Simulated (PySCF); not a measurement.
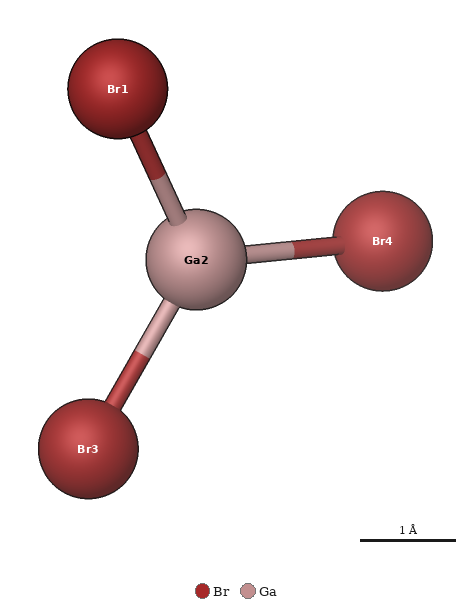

The input geometry (ball-and-stick view, seen at an oblique angle; atoms are numbered from 1 in the order of the input). Sticks mark near contacts. Bond lengths as drawn: Br–Ga 2.29 Å.

Geometry relaxation, with input and output: GaBr3

- system: GaBr3 (gallium tribromide), SMILES [Br][Ga]([Br])[Br]
- method: PBE0-D3(BJ)/ma-def2-SVP geometry optimisation, gas phase (PySCF 2.14.0)

**Input**
```
{"job": {"xc": "PBE0", "basis": "ma-def2-SVP", "d3": "d3bj", "grid": 1, "kind": "geom"}, "charge": 0, "multiplicity": 1}
Br    -0.947207     2.087779    -0.007959
Ga     0.004534     0.000885    -0.009883
Br     2.288208    -0.210862    -0.003526
Br    -1.325067    -1.868257    -0.024340
```

The first line tells a small driver script what to run in PySCF; the rest is the geometry in Å.

Machine: 1 CPU thread, shared host.

Launch command:
```bash
OMP_NUM_THREADS=1 python <driver script> task.json out
```

**Log**
```
step   0  E = -9645.18125470  max force = 0.007463
step   1  E = -9645.18083319  max force = 0.003356
step   2  E = -9645.18138489  max force = 0.003203
step   3  E = -9645.18177031  max force = 0.002996
step   4  E = -9645.18184238  max force = 0.001365
step   5  E = -9645.18182965  max force = 0.000424
step   6  E = -9645.18182766  max force = 0.000478
step   7  E = -9645.18183135  max force = 0.000469
step   8  E = -9645.18183105  max force = 0.000470
optimisation converged
```

**Trajectory as extended XYZ (Å, eV, eV/Å), 9 frames, from step=0 to step=8**
```
4
Properties=species:S:1:pos:R:3:forces:R:3 step=0 energy=-262458.75036
Br   -0.9472    2.0878   -0.0080    0.2071  -0.3440   0.0024
Ga    0.0045    0.0009   -0.0099    0.0019   0.0142  -0.0034
Br    2.2882   -0.2109   -0.0035   -0.3838   0.0351   0.0034
Br   -1.3251   -1.8683   -0.0243    0.1748   0.2947  -0.0025
4
Properties=species:S:1:pos:R:3:forces:R:3 step=1 energy=-262458.73888
Br    0.0652   -2.3033    0.0118    0.1726   0.0879   0.0007
Ga    0.0628   -0.0331   -0.0121   -0.0694   0.0582   0.0013
Br   -1.9623    0.9839   -0.0057   -0.1402  -0.0051   0.0007
Br    1.8541    1.3620   -0.0398    0.0370  -0.1409  -0.0027
4
Properties=species:S:1:pos:R:3:forces:R:3 step=2 energy=-262458.75390
Br    0.1341   -2.2927    0.0115    0.1084   0.0173   0.0041
Ga    0.0421   -0.0303   -0.0107   -0.1647   0.1372  -0.0020
Br   -1.9951    0.9814   -0.0059   -0.0124  -0.0970   0.0021
Br    1.8388    1.3511   -0.0407    0.0687  -0.0575  -0.0042
4
Properties=species:S:1:pos:R:3:forces:R:3 step=3 energy=-262458.76438
Br    0.1812   -2.2700    0.0120    0.0372  -0.0559   0.0055
Ga    0.0172   -0.0155   -0.0128   -0.1140   0.1540   0.0063
Br   -2.0290    0.9768   -0.0049    0.0337  -0.1047   0.0005
Br    1.8505    1.3181   -0.0401    0.0432   0.0066  -0.0123
4
Properties=species:S:1:pos:R:3:forces:R:3 step=4 energy=-262458.76635
Br    0.1976   -2.2540    0.0094    0.0135  -0.0351   0.0139
Ga    0.0085    0.0019   -0.0054   -0.0151   0.0702  -0.0139
Br   -2.0511    0.9539   -0.0070    0.0179  -0.0516   0.0108
Br    1.8649    1.3077   -0.0428   -0.0162   0.0164  -0.0108
4
Properties=species:S:1:pos:R:3:forces:R:3 step=5 energy=-262458.76600
Br    0.1945   -2.2515    0.0131    0.0196  -0.0043   0.0033
Ga    0.0103    0.0074   -0.0163    0.0101   0.0062   0.0182
Br   -2.0535    0.9434   -0.0033   -0.0080  -0.0218  -0.0053
Br    1.8686    1.3102   -0.0393   -0.0217   0.0199  -0.0161
4
Properties=species:S:1:pos:R:3:forces:R:3 step=6 energy=-262458.76594
Br    0.1916   -2.2525    0.0108    0.0246   0.0048   0.0098
Ga    0.0119    0.0076   -0.0094    0.0063  -0.0068  -0.0019
Br   -2.0520    0.9423   -0.0056   -0.0136  -0.0173   0.0048
Br    1.8683    1.3121   -0.0416   -0.0172   0.0192  -0.0128
4
Properties=species:S:1:pos:R:3:forces:R:3 step=7 energy=-262458.76605
Br    0.1917   -2.2532    0.0110    0.0241   0.0022   0.0092
Ga    0.0119    0.0066   -0.0100   -0.0004   0.0003  -0.0002
Br   -2.0513    0.9441   -0.0054   -0.0099  -0.0223   0.0040
Br    1.8675    1.3120   -0.0414   -0.0139   0.0197  -0.0131
4
Properties=species:S:1:pos:R:3:forces:R:3 step=8 energy=-262458.76604
Br    0.1917   -2.2531    0.0110    0.0242   0.0022   0.0092
Ga    0.0119    0.0066   -0.0100    0.0001  -0.0001   0.0000
Br   -2.0514    0.9439   -0.0054   -0.0102  -0.0218   0.0039
Br    1.8676    1.3120   -0.0414   -0.0141   0.0198  -0.0131
```

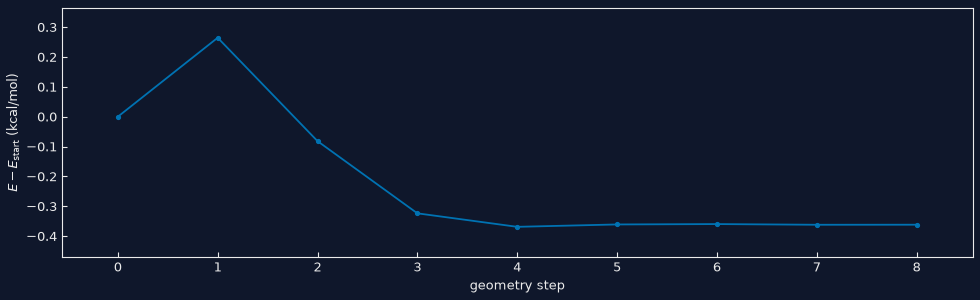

Progress of the relaxation, step by step (steps are counted from 0).

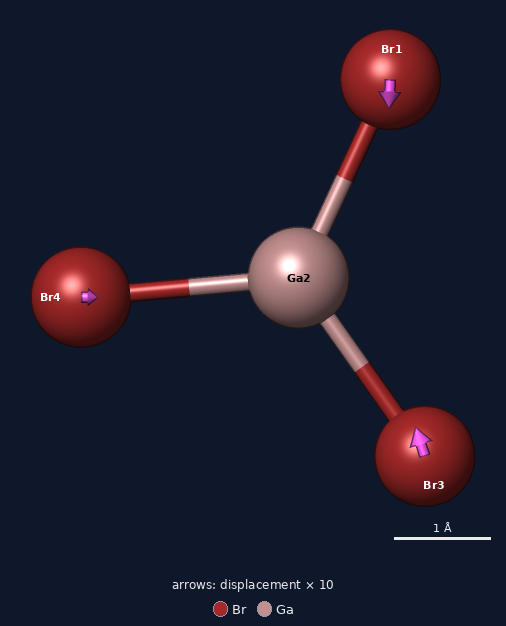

The starting structure with the displacements as pink arrows, magnified 10 times (ball-and-stick view, seen on its broad side). The two geometries are laid on each other by the best rigid fit. Over 8 geometry steps the energy falls by 0.36 kcal/mol. The largest force component goes from 0.38 to 0.024 eV/Å. Br3 moves most after the best rigid fit: 0.033 Å. Largest moves by element: Br 0.033 Å, Ga 0.007 Å. Distances before and after: Br1–Ga2 2.294 → 2.267 Å. (Atoms are counted from 1 in the order of the input.)

**Key numbers**

```json
{"quantity": "outcome", "value": "converged"}
{"quantity": "total energy", "value": "−9645.181831 hartree"}
{"quantity": "dipole moment", "value": "0.04 D"}
{"quantity": "point group", "value": "D3h"}
{"quantity": "wall time", "value": "2.3 min"}
{"quantity": "peak memory", "value": "0.69 GiB"}
```

Hardware: one thread of Arm Neoverse V1. The machine was shared with other jobs.
